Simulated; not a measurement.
## Molecular dynamics, with input and output: AlPH5Cl (part 1 of 3)

System: AlPH5Cl.
Method: RKS revPBE-D4/def2-SVP.

It belongs to a series of runs on one base structure; here: dynamics from the highest image of the converged band. Figures and captions count atoms from 1; the log counts them from 0 in places.

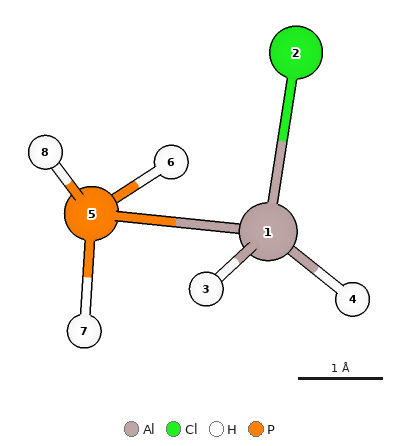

**Figure 1.** The input geometry (ball-and-stick view, seen at a tilt; atoms are numbered from 1 in the order of the input). Sticks mark near contacts. Bond lengths as drawn: Al–Cl 2.17 Å, Al–H 1.60 Å, Al–P 2.71 Å and H–P 1.40 to 1.41 Å.

### Key numbers

- outcome: finished
- mean temperature over the second half: 575 K
- trajectory: 200 steps, 100 fs
- ensemble: nve
- temperature in the input: 100.0 K
- time step: 0.5 fs
- potential energy (last step): −28476.2893 eV
- mean-field energy (last step): −28475.9094 eV
- largest force (length of the vector) (last step): 2.211 eV/Å
- hardware: 2 threads of Intel Xeon @ 2.50GHz (Skylake/Cascade Lake), 12 GiB of memory available, shared host
- wall time: 5.2 min (CPU time 10 min)
- peak memory: 0.17 GiB

### Notes

So short a trajectory is not equilibrated.

### Input
```yaml
crystal:
  periodic: [false, false, false]
  atoms:
    - { symbol: Al, position_ang: [0.069391, -0.115355, 0.162842] }
    - { symbol: Cl, position_ang: [-0.968251, 0.527487, 1.95376] }
    - { symbol: H, position_ang: [1.627415, 0.251013, 0.08159] }
    - { symbol: H, position_ang: [-0.836886, -0.311931, -1.144166] }
    - { symbol: P, position_ang: [0.274112, -2.698814, 0.939028] }
    - { symbol: H, position_ang: [-1.127952, -2.625802, 0.942385] }
    - { symbol: H, position_ang: [0.94137, -2.951151, -0.271525] }
    - { symbol: H, position_ang: [0.989803, -2.136448, 2.007983] }
basis:
  gaussian: { orbitals: def2-SVP }
hamiltonian:
  xc: revpbe
  dispersion: d4
md:
  timestep: 0.5
  n_steps: 200
  ensemble: nve
  temperature: 100.0
  initial_velocities: maxwell_boltzmann
  seed: 5800
```

Launch command:
```bash
dft run input.yaml --threads 2 --pin off --max-ram 3072MiB --backend cpu --events-out ev --progress --plain --runs-dir out
```

### Output
```
Engine: dft, x86_64-unknown-linux-gnu
Functional definition: revPBE
  parameter kappa = 1.245
  parameter beta = 0.06672455060314922
  exchange = pbe_x(kappa = kappa, mu = beta*pi^2/3)
  correlation = pbe_c(beta = beta)
885 factors; their error is unknown
mean field evaluation 1: about -28474.2495 eV, gradient 1.8e1 eV
mean field evaluation 2: about -28474.7712 eV, gradient 1.4e1 eV
mean field evaluation 4: about -28475.4784 eV, gradient 8.2e-1 eV
mean field evaluation 8: about -28475.4469 eV, gradient 8.6e-2 eV
mean field -28475.44692107 eV, -1046.4533729982 hartree, gradient 7.5e-5 eV, S^2 0.000000; 0 other end points of the search recorded, 0 dependent functions left out
the calculation of the forces begins
reference -28475.44696835 eV, -1046.4533747358 hartree; 25, 25 occupied and 54, 54 virtual orbitals, 885 factors
md step     0: t =     0.00 fs  T =   100.0 K  F+E_penalty+E_count = -28475.91063711 eV  E_kin = 0.077556 eV  conserved = -28475.83308111 eV  (22 SCF iters)
these checks for a lower state are left out or cut short: starts, cluster_reference, orbital_swaps, neighbouring_geometries, increment
885 factors; their error is unknown
mean field evaluation 16: about -28475.4468 eV, gradient 2.6e-1 eV
mean field -28475.44695796 eV, -1046.4533743537 hartree, gradient 2.3e-5 eV, S^2 0.000000; 0 other end points of the search recorded, 0 dependent functions left out
the calculation of the forces begins
reference -28475.44700523 eV, -1046.4533760911 hartree; 25, 25 occupied and 54, 54 virtual orbitals, 885 factors
md step     1: t =     0.50 fs  T =    99.5 K  F+E_penalty+E_count = -28475.91025663 eV  E_kin = 0.077177 eV  conserved = -28475.83307921 eV  (21 SCF iters)
[... from here on the SCF iterations and repeated set-up lines of each step are left out, up to the last step ...]
md step     2: t =     1.00 fs  T =    98.1 K  F+E_penalty+E_count = -28475.90914374 eV  E_kin = 0.076070 eV  conserved = -28475.83307382 eV  (21 SCF iters)
md step     3: t =     1.50 fs  T =    95.8 K  F+E_penalty+E_count = -28475.90738412 eV  E_kin = 0.074318 eV  conserved = -28475.83306569 eV  (21 SCF iters)
md step     4: t =     2.00 fs  T =    92.9 K  F+E_penalty+E_count = -28475.90510687 eV  E_kin = 0.072051 eV  conserved = -28475.83305603 eV  (21 SCF iters)
md step     5: t =     2.50 fs  T =    89.5 K  F+E_penalty+E_count = -28475.90246702 eV  E_kin = 0.069421 eV  conserved = -28475.83304589 eV  (21 SCF iters)
md step     6: t =     3.00 fs  T =    85.9 K  F+E_penalty+E_count = -28475.89962706 eV  E_kin = 0.066591 eV  conserved = -28475.83303637 eV  (21 SCF iters)
md step     7: t =     3.50 fs  T =    82.1 K  F+E_penalty+E_count = -28475.89673928 eV  E_kin = 0.063711 eV  conserved = -28475.83302837 eV  (21 SCF iters)
md step     8: t =     4.00 fs  T =    78.5 K  F+E_penalty+E_count = -28475.89393201 eV  E_kin = 0.060910 eV  conserved = -28475.83302240 eV  (20 SCF iters)
md step     9: t =     4.50 fs  T =    75.1 K  F+E_penalty+E_count = -28475.89130160 eV  E_kin = 0.058283 eV  conserved = -28475.83301859 eV  (20 SCF iters)
md step    10: t =     5.00 fs  T =    72.1 K  F+E_penalty+E_count = -28475.88891006 eV  E_kin = 0.055893 eV  conserved = -28475.83301673 eV  (21 SCF iters)
md step    11: t =     5.50 fs  T =    69.3 K  F+E_penalty+E_count = -28475.88678817 eV  E_kin = 0.053772 eV  conserved = -28475.83301646 eV  (21 SCF iters)
md step    12: t =     6.00 fs  T =    67.0 K  F+E_penalty+E_count = -28475.88494181 eV  E_kin = 0.051925 eV  conserved = -28475.83301715 eV  (21 SCF iters)
md step    13: t =     6.50 fs  T =    64.9 K  F+E_penalty+E_count = -28475.88336054 eV  E_kin = 0.050342 eV  conserved = -28475.83301834 eV  (21 SCF iters)
md step    14: t =     7.00 fs  T =    63.2 K  F+E_penalty+E_count = -28475.88202577 eV  E_kin = 0.049006 eV  conserved = -28475.83301959 eV  (21 SCF iters)
md step    15: t =     7.50 fs  T =    61.8 K  F+E_penalty+E_count = -28475.88091769 eV  E_kin = 0.047897 eV  conserved = -28475.83302062 eV  (21 SCF iters)
md step    16: t =     8.00 fs  T =    60.6 K  F+E_penalty+E_count = -28475.88002036 eV  E_kin = 0.046999 eV  conserved = -28475.83302120 eV  (21 SCF iters)
md step    17: t =     8.50 fs  T =    59.7 K  F+E_penalty+E_count = -28475.87932482 eV  E_kin = 0.046304 eV  conserved = -28475.83302124 eV  (21 SCF iters)
md step    18: t =     9.00 fs  T =    59.1 K  F+E_penalty+E_count = -28475.87883077 eV  E_kin = 0.045810 eV  conserved = -28475.83302072 eV  (21 SCF iters)
md step    19: t =     9.50 fs  T =    58.7 K  F+E_penalty+E_count = -28475.87854704 eV  E_kin = 0.045527 eV  conserved = -28475.83301963 eV  (21 SCF iters)
md step    20: t =    10.00 fs  T =    58.6 K  F+E_penalty+E_count = -28475.87849194 eV  E_kin = 0.045474 eV  conserved = -28475.83301795 eV  (24 SCF iters)
md step    21: t =    10.50 fs  T =    58.9 K  F+E_penalty+E_count = -28475.87869324 eV  E_kin = 0.045678 eV  conserved = -28475.83301567 eV  (21 SCF iters)
md step    22: t =    11.00 fs  T =    59.5 K  F+E_penalty+E_count = -28475.87918807 eV  E_kin = 0.046175 eV  conserved = -28475.83301283 eV  (21 SCF iters)
md step    23: t =    11.50 fs  T =    60.6 K  F+E_penalty+E_count = -28475.88002218 eV  E_kin = 0.047013 eV  conserved = -28475.83300953 eV  (22 SCF iters)
md step    24: t =    12.00 fs  T =    62.2 K  F+E_penalty+E_count = -28475.88124838 eV  E_kin = 0.048242 eV  conserved = -28475.83300594 eV  (22 SCF iters)
md step    25: t =    12.50 fs  T =    64.4 K  F+E_penalty+E_count = -28475.88292365 eV  E_kin = 0.049921 eV  conserved = -28475.83300229 eV  (22 SCF iters)
md step    26: t =    13.00 fs  T =    67.2 K  F+E_penalty+E_count = -28475.88510523 eV  E_kin = 0.052106 eV  conserved = -28475.83299898 eV  (22 SCF iters)
md step    27: t =    13.50 fs  T =    70.7 K  F+E_penalty+E_count = -28475.88784534 eV  E_kin = 0.054849 eV  conserved = -28475.83299629 eV  (22 SCF iters)
md step    28: t =    14.00 fs  T =    75.0 K  F+E_penalty+E_count = -28475.89118633 eV  E_kin = 0.058192 eV  conserved = -28475.83299455 eV  (21 SCF iters)
md step    29: t =    14.50 fs  T =    80.2 K  F+E_penalty+E_count = -28475.89515611 eV  E_kin = 0.062162 eV  conserved = -28475.83299375 eV  (21 SCF iters)
md step    30: t =    15.00 fs  T =    86.1 K  F+E_penalty+E_count = -28475.89976667 eV  E_kin = 0.066773 eV  conserved = -28475.83299394 eV  (21 SCF iters)
md step    31: t =    15.50 fs  T =    92.9 K  F+E_penalty+E_count = -28475.90501491 eV  E_kin = 0.072020 eV  conserved = -28475.83299479 eV  (27 SCF iters)
md step    32: t =    16.00 fs  T =   100.4 K  F+E_penalty+E_count = -28475.91088810 eV  E_kin = 0.077892 eV  conserved = -28475.83299565 eV  (26 SCF iters)
md step    33: t =    16.50 fs  T =   108.8 K  F+E_penalty+E_count = -28475.91737347 eV  E_kin = 0.084378 eV  conserved = -28475.83299574 eV  (27 SCF iters)
md step    34: t =    17.00 fs  T =   117.9 K  F+E_penalty+E_count = -28475.92447118 eV  E_kin = 0.091477 eV  conserved = -28475.83299411 eV  (27 SCF iters)
md step    35: t =    17.50 fs  T =   127.9 K  F+E_penalty+E_count = -28475.93220951 eV  E_kin = 0.099220 eV  conserved = -28475.83298983 eV  (27 SCF iters)
md step    36: t =    18.00 fs  T =   138.8 K  F+E_penalty+E_count = -28475.94066016 eV  E_kin = 0.107678 eV  conserved = -28475.83298212 eV  (27 SCF iters, 3 dispersion substeps)
md step    37: t =    18.50 fs  T =   150.8 K  F+E_penalty+E_count = -28475.94995123 eV  E_kin = 0.116981 eV  conserved = -28475.83297049 eV  (26 SCF iters, 3 dispersion substeps)
md step    38: t =    19.00 fs  T =   164.2 K  F+E_penalty+E_count = -28475.96027549 eV  E_kin = 0.127321 eV  conserved = -28475.83295489 eV  (27 SCF iters, 3 dispersion substeps)
md step    39: t =    19.50 fs  T =   179.2 K  F+E_penalty+E_count = -28475.97189209 eV  E_kin = 0.138956 eV  conserved = -28475.83293577 eV  (27 SCF iters, 3 dispersion substeps)
md step    40: t =    20.00 fs  T =   196.3 K  F+E_penalty+E_count = -28475.98512054 eV  E_kin = 0.152206 eV  conserved = -28475.83291418 eV  (24 SCF iters, 3 dispersion substeps)
md step    41: t =    20.50 fs  T =   215.9 K  F+E_penalty+E_count = -28476.00032618 eV  E_kin = 0.167435 eV  conserved = -28475.83289139 eV  (27 SCF iters, 3 dispersion substeps)
md step    42: t =    21.00 fs  T =   238.6 K  F+E_penalty+E_count = -28476.01789921 eV  E_kin = 0.185030 eV  conserved = -28475.83286936 eV  (27 SCF iters, 3 dispersion substeps)
md step    43: t =    21.50 fs  T =   264.8 K  F+E_penalty+E_count = -28476.03822670 eV  E_kin = 0.205376 eV  conserved = -28475.83285022 eV  (27 SCF iters, 3 dispersion substeps)
md step    44: t =    22.00 fs  T =   295.0 K  F+E_penalty+E_count = -28476.06166077 eV  E_kin = 0.228824 eV  conserved = -28475.83283634 eV  (27 SCF iters, 3 dispersion substeps)
md step    45: t =    22.50 fs  T =   329.6 K  F+E_penalty+E_count = -28476.08848394 eV  E_kin = 0.255654 eV  conserved = -28475.83283005 eV  (26 SCF iters, 3 dispersion substeps)
md step    46: t =    23.00 fs  T =   368.8 K  F+E_penalty+E_count = -28476.11887413 eV  E_kin = 0.286040 eV  conserved = -28475.83283383 eV  (26 SCF iters, 3 dispersion substeps)
md step    47: t =    23.50 fs  T =   412.6 K  F+E_penalty+E_count = -28476.15286973 eV  E_kin = 0.320020 eV  conserved = -28475.83284988 eV  (26 SCF iters, 3 dispersion substeps)
md step    48: t =    24.00 fs  T =   460.9 K  F+E_penalty+E_count = -28476.19033729 eV  E_kin = 0.357457 eV  conserved = -28475.83288036 eV  (26 SCF iters, 3 dispersion substeps)
md step    49: t =    24.50 fs  T =   513.2 K  F+E_penalty+E_count = -28476.23094225 eV  E_kin = 0.398015 eV  conserved = -28475.83292696 eV  (26 SCF iters, 3 dispersion substeps)
md step    50: t =    25.00 fs  T =   568.8 K  F+E_penalty+E_count = -28476.27412559 eV  E_kin = 0.441135 eV  conserved = -28475.83299081 eV  (25 SCF iters, 3 dispersion substeps)
md step    51: t =    25.50 fs  T =   626.7 K  F+E_penalty+E_count = -28476.31908876 eV  E_kin = 0.486016 eV  conserved = -28475.83307227 eV  (25 SCF iters, 3 dispersion substeps)
md step    52: t =    26.00 fs  T =   685.5 K  F+E_penalty+E_count = -28476.36479014 eV  E_kin = 0.531620 eV  conserved = -28475.83317043 eV  (25 SCF iters, 3 dispersion substeps)
md step    53: t =    26.50 fs  T =   743.6 K  F+E_penalty+E_count = -28476.40995813 eV  E_kin = 0.576675 eV  conserved = -28475.83328317 eV  (25 SCF iters, 3 dispersion substeps)
md step    54: t =    27.00 fs  T =   799.1 K  F+E_penalty+E_count = -28476.45312297 eV  E_kin = 0.619716 eV  conserved = -28475.83340672 eV  (26 SCF iters, 3 dispersion substeps)
md step    55: t =    27.50 fs  T =   849.9 K  F+E_penalty+E_count = -28476.49267109 eV  E_kin = 0.659135 eV  conserved = -28475.83353588 eV  (26 SCF iters, 3 dispersion substeps)
md step    56: t =    28.00 fs  T =   893.9 K  F+E_penalty+E_count = -28476.52692092 eV  E_kin = 0.693257 eV  conserved = -28475.83366389 eV  (26 SCF iters, 3 dispersion substeps)
md step    57: t =    28.50 fs  T =   928.9 K  F+E_penalty+E_count = -28476.55421857 eV  E_kin = 0.720436 eV  conserved = -28475.83378305 eV  (26 SCF iters, 3 dispersion substeps)
md step    58: t =    29.00 fs  T =   953.1 K  F+E_penalty+E_count = -28476.57304670 eV  E_kin = 0.739161 eV  conserved = -28475.83388585 eV  (26 SCF iters, 3 dispersion substeps)
md step    59: t =    29.50 fs  T =   964.7 K  F+E_penalty+E_count = -28476.58213533 eV  E_kin = 0.748170 eV  conserved = -28475.83396490 eV  (24 SCF iters, 3 dispersion substeps)
md step    60: t =    30.00 fs  T =   962.6 K  F+E_penalty+E_count = -28476.58056627 eV  E_kin = 0.746552 eV  conserved = -28475.83401458 eV  (25 SCF iters, 3 dispersion substeps)
md step    61: t =    30.50 fs  T =   946.2 K  F+E_penalty+E_count = -28476.56785711 eV  E_kin = 0.733827 eV  conserved = -28475.83403029 eV  (26 SCF iters, 3 dispersion substeps)
md step    62: t =    31.00 fs  T =   915.5 K  F+E_penalty+E_count = -28476.54402201 eV  E_kin = 0.710012 eV  conserved = -28475.83401035 eV  (26 SCF iters, 3 dispersion substeps)
md step    63: t =    31.50 fs  T =   871.2 K  F+E_penalty+E_count = -28476.50959908 eV  E_kin = 0.675644 eV  conserved = -28475.83395496 eV  (25 SCF iters, 3 dispersion substeps)
md step    64: t =    32.00 fs  T =   814.6 K  F+E_penalty+E_count = -28476.46564590 eV  E_kin = 0.631779 eV  conserved = -28475.83386659 eV  (26 SCF iters, 3 dispersion substeps)
md step    65: t =    32.50 fs  T =   747.8 K  F+E_penalty+E_count = -28476.41370329 eV  E_kin = 0.579954 eV  conserved = -28475.83374972 eV  (27 SCF iters, 3 dispersion substeps)
md step    66: t =    33.00 fs  T =   673.2 K  F+E_penalty+E_count = -28476.35573118 eV  E_kin = 0.522121 eV  conserved = -28475.83360995 eV  (27 SCF iters, 3 dispersion substeps)
md step    67: t =    33.50 fs  T =   593.9 K  F+E_penalty+E_count = -28476.29402304 eV  E_kin = 0.460569 eV  conserved = -28475.83345394 eV  (27 SCF iters, 3 dispersion substeps)
md step    68: t =    34.00 fs  T =   512.9 K  F+E_penalty+E_count = -28476.23110346 eV  E_kin = 0.397814 eV  conserved = -28475.83328972 eV  (27 SCF iters, 3 dispersion substeps)
md step    69: t =    34.50 fs  T =   433.9 K  F+E_penalty+E_count = -28476.16961208 eV  E_kin = 0.336487 eV  conserved = -28475.83312487 eV  (27 SCF iters, 3 dispersion substeps)
md step    70: t =    35.00 fs  T =   360.0 K  F+E_penalty+E_count = -28476.11218553 eV  E_kin = 0.279218 eV  conserved = -28475.83296733 eV  (27 SCF iters, 3 dispersion substeps)
md step    71: t =    35.50 fs  T =   294.6 K  F+E_penalty+E_count = -28476.06133926 eV  E_kin = 0.228515 eV  conserved = -28475.83282410 eV  (27 SCF iters, 3 dispersion substeps)
md step    72: t =    36.00 fs  T =   240.7 K  F+E_penalty+E_count = -28476.01935889 eV  E_kin = 0.186657 eV  conserved = -28475.83270142 eV  (27 SCF iters, 3 dispersion substeps)
md step    73: t =    36.50 fs  T =   200.6 K  F+E_penalty+E_count = -28475.98820359 eV  E_kin = 0.155599 eV  conserved = -28475.83260442 eV  (27 SCF iters, 3 dispersion substeps)
md step    74: t =    37.00 fs  T =   176.5 K  F+E_penalty+E_count = -28475.96942546 eV  E_kin = 0.136888 eV  conserved = -28475.83253705 eV  (28 SCF iters, 3 dispersion substeps)
md step    75: t =    37.50 fs  T =   169.7 K  F+E_penalty+E_count = -28475.96410563 eV  E_kin = 0.131603 eV  conserved = -28475.83250226 eV  (29 SCF iters, 3 dispersion substeps)
md step    76: t =    38.00 fs  T =   180.9 K  F+E_penalty+E_count = -28475.97280541 eV  E_kin = 0.140303 eV  conserved = -28475.83250210 eV  (27 SCF iters, 3 dispersion substeps)
md step    77: t =    38.50 fs  T =   210.2 K  F+E_penalty+E_count = -28475.99552918 eV  E_kin = 0.162991 eV  conserved = -28475.83253804 eV  (24 SCF iters, 3 dispersion substeps)
md step    78: t =    39.00 fs  T =   256.7 K  F+E_penalty+E_count = -28476.03169596 eV  E_kin = 0.199085 eV  conserved = -28475.83261111 eV  (28 SCF iters, 3 dispersion substeps)
md step    79: t =    39.50 fs  T =   319.0 K  F+E_penalty+E_count = -28476.08011976 eV  E_kin = 0.247398 eV  conserved = -28475.83272170 eV  (28 SCF iters, 3 dispersion substeps)
md step    80: t =    40.00 fs  T =   394.7 K  F+E_penalty+E_count = -28476.13900373 eV  E_kin = 0.306135 eV  conserved = -28475.83286846 eV  (27 SCF iters, 3 dispersion substeps)
md step    81: t =    40.50 fs  T =   480.8 K  F+E_penalty+E_count = -28476.20596125 eV  E_kin = 0.372913 eV  conserved = -28475.83304783 eV  (27 SCF iters, 3 dispersion substeps)
md step    82: t =    41.00 fs  T =   573.6 K  F+E_penalty+E_count = -28476.27807754 eV  E_kin = 0.444824 eV  conserved = -28475.83325315 eV  (27 SCF iters, 3 dispersion substeps)
md step    83: t =    41.50 fs  T =   668.6 K  F+E_penalty+E_count = -28476.35202653 eV  E_kin = 0.518553 eV  conserved = -28475.83347321 eV  (28 SCF iters, 3 dispersion substeps)
md step    84: t =    42.00 fs  T =   761.5 K  F+E_penalty+E_count = -28476.42425520 eV  E_kin = 0.590562 eV  conserved = -28475.83369288 eV  (27 SCF iters, 3 dispersion substeps)
md step    85: t =    42.50 fs  T =   847.6 K  F+E_penalty+E_count = -28476.49122817 eV  E_kin = 0.657334 eV  conserved = -28475.83389455 eV  (27 SCF iters, 3 dispersion substeps)
md step    86: t =    43.00 fs  T =   922.7 K  F+E_penalty+E_count = -28476.54970770 eV  E_kin = 0.715647 eV  conserved = -28475.83406100 eV  (27 SCF iters, 3 dispersion substeps)
md step    87: t =    43.50 fs  T =   983.6 K  F+E_penalty+E_count = -28476.59702594 eV  E_kin = 0.762848 eV  conserved = -28475.83417803 eV  (27 SCF iters, 3 dispersion substeps)
md step    88: t =    44.00 fs  T =  1027.7 K  F+E_penalty+E_count = -28476.63130823 eV  E_kin = 0.797072 eV  conserved = -28475.83423634 eV  (27 SCF iters, 3 dispersion substeps)
md step    89: t =    44.50 fs  T =  1053.9 K  F+E_penalty+E_count = -28476.65161581 eV  E_kin = 0.817383 eV  conserved = -28475.83423280 eV  (27 SCF iters, 3 dispersion substeps)
md step    90: t =    45.00 fs  T =  1062.2 K  F+E_penalty+E_count = -28476.65798706 eV  E_kin = 0.823816 eV  conserved = -28475.83417136 eV  (27 SCF iters, 3 dispersion substeps)
md step    91: t =    45.50 fs  T =  1053.8 K  F+E_penalty+E_count = -28476.65137136 eV  E_kin = 0.817310 eV  conserved = -28475.83406167 eV  (26 SCF iters, 3 dispersion substeps)
md step    92: t =    46.00 fs  T =  1030.9 K  F+E_penalty+E_count = -28476.63347388 eV  E_kin = 0.799557 eV  conserved = -28475.83391713 eV  (26 SCF iters, 3 dispersion substeps)
md step    93: t =    46.50 fs  T =   996.4 K  F+E_penalty+E_count = -28476.60654221 eV  E_kin = 0.772789 eV  conserved = -28475.83375316 eV  (26 SCF iters, 3 dispersion substeps)
md step    94: t =    47.00 fs  T =   953.6 K  F+E_penalty+E_count = -28476.57312229 eV  E_kin = 0.739538 eV  conserved = -28475.83358418 eV  (26 SCF iters, 3 dispersion substeps)
md step    95: t =    47.50 fs  T =   905.7 K  F+E_penalty+E_count = -28476.53581288 eV  E_kin = 0.702388 eV  conserved = -28475.83342523 eV  (24 SCF iters, 3 dispersion substeps)
md step    96: t =    48.00 fs  T =   855.8 K  F+E_penalty+E_count = -28476.49702906 eV  E_kin = 0.663740 eV  conserved = -28475.83328900 eV  (25 SCF iters, 3 dispersion substeps)
md step    97: t =    48.50 fs  T =   806.7 K  F+E_penalty+E_count = -28476.45879863 eV  E_kin = 0.625613 eV  conserved = -28475.83318552 eV  (26 SCF iters, 3 dispersion substeps)
md step    98: t =    49.00 fs  T =   760.1 K  F+E_penalty+E_count = -28476.42260106 eV  E_kin = 0.589480 eV  conserved = -28475.83312136 eV  (26 SCF iters, 3 dispersion substeps)
md step    99: t =    49.50 fs  T =   717.1 K  F+E_penalty+E_count = -28476.38926228 eV  E_kin = 0.556162 eV  conserved = -28475.83310071 eV  (26 SCF iters, 3 dispersion substeps)
md step   100: t =    50.00 fs  T =   677.9 K  F+E_penalty+E_count = -28476.35890914 eV  E_kin = 0.525787 eV  conserved = -28475.83312164 eV  (26 SCF iters, 3 dispersion substeps)
md step   101: t =    50.50 fs  T =   641.9 K  F+E_penalty+E_count = -28476.33100550 eV  E_kin = 0.497828 eV  conserved = -28475.83317731 eV  (26 SCF iters, 3 dispersion substeps)
```
